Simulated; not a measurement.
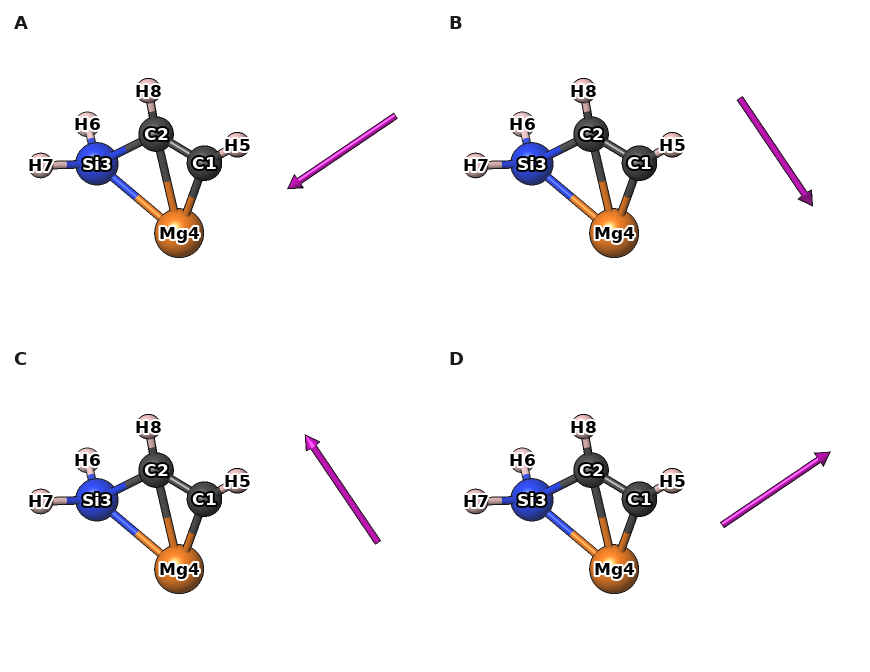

The same molecule four times, each with an arrow. Computed geometry: PBE-D4/def2-SVP optimisation. No frequency run is at hand to confirm it as a minimum. Level of theory: RKS PBE-D4/def2-SVP.

Which arrow points along the dipole moment, from the negative to the positive end?

B. The dipole moment is 2.87 D; it points from the side of H6, H7, H8 to the side of Mg4 (the outermost atoms at the two ends).

The run behind this (8 atoms in its input) took 23 s of wall time on 2 threads of Intel Xeon Platinum 8175M. The host was shared, and the program was a development build.
